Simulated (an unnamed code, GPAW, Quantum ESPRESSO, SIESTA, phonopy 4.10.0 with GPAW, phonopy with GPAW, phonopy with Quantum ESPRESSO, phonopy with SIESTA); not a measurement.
Consider VSi, space group Pm-3m.

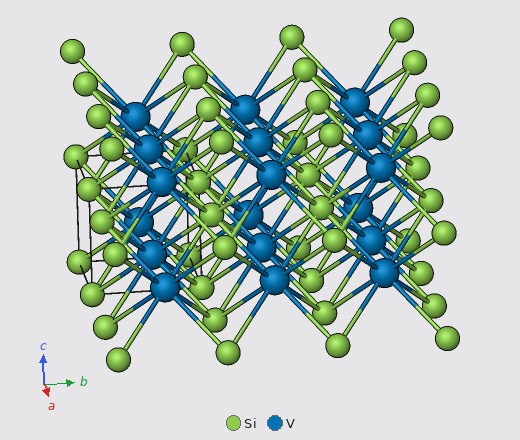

The structure (silicon green, vanadium blue). 3×3×2 cells are drawn. Some periodic images of atoms are drawn too.

```xyz
2
Lattice="2.9722 0.0000 0.0000 0.0000 2.9722 0.0000 0.0000 0.0000 2.9722" Properties=species:S:1:pos:R:3 pbc="T T T"
Si    0.0000    0.0000    0.0000
V     1.4861    1.4861    1.4861
```

Computed with phonopy 4.10.0 with GPAW 26.7.0: DFT PBE, scalar-relativistic, plane waves, GPAW PAW setups. Run with cutoff 600 eV, smearing width 0.1 eV, 14×14×14 k-mesh, 1×1×1 supercell, displacement 0.02 Å, n displaced cells 2. This run has no spin polarisation, although V can carry a moment.

No LO-TO term; unit eigenvectors of the mass-weighted matrix.

**Question.** Give the vibrational modes at Γ at this level of theory.

2 atoms give 6 modes, of which three are translations at zero and 3 are optical. In the optical mode the centre of mass rests, so Si takes the share M(V)/(M(Si) + M(V)) = 64 % of the kinetic energy. The highest mode in this list at Γ, 305.7 cm⁻¹, has its largest share on Si (64 % of the kinetic energy).

The modes at Γ (shares of kinetic energy by element, %):

| mode | frequency (cm⁻¹) | symmetry | Si % | V % |
| --- | --- | --- | --- | --- |
| 1 | 0.0 | T1u | 36 | 64 |
| 2 | 0.0 | T1u | 36 | 64 |
| 3 | 0.0 | T1u | 36 | 64 |
| 4 | 305.7 | T1u | 64 | 36 |
| 5 | 305.7 | T1u | 64 | 36 |
| 6 | 305.7 | T1u | 64 | 36 |

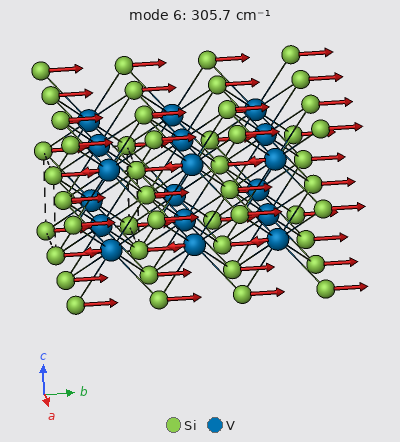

Displacement patterns of mode 6 at Γ; arrows are exaggerated. 3×3×2 cells are drawn.

Cost of the run (GPAW, forces on displaced supercells, PBE, VSi, 2 atoms, k-mesh 14×14×14, supercell 1×1×1): 72 s of wall time on 2 MPI ranks of Arm Neoverse V2, shared host.

[Host names and launcher messages were left out of these logs when they were recorded.]

[Logs are printed without paths, hosts, clocks, repeated set-up lines and the standing remarks that a program may print on its own settings, such as how far it seeks lower states.]

[Hosts, paths, dates, database ids (printed as entryN), source tags and the programs' standing remarks are cut or masked in the printed files.]

[This study's Quantum ESPRESSO runs used version 7.5.]
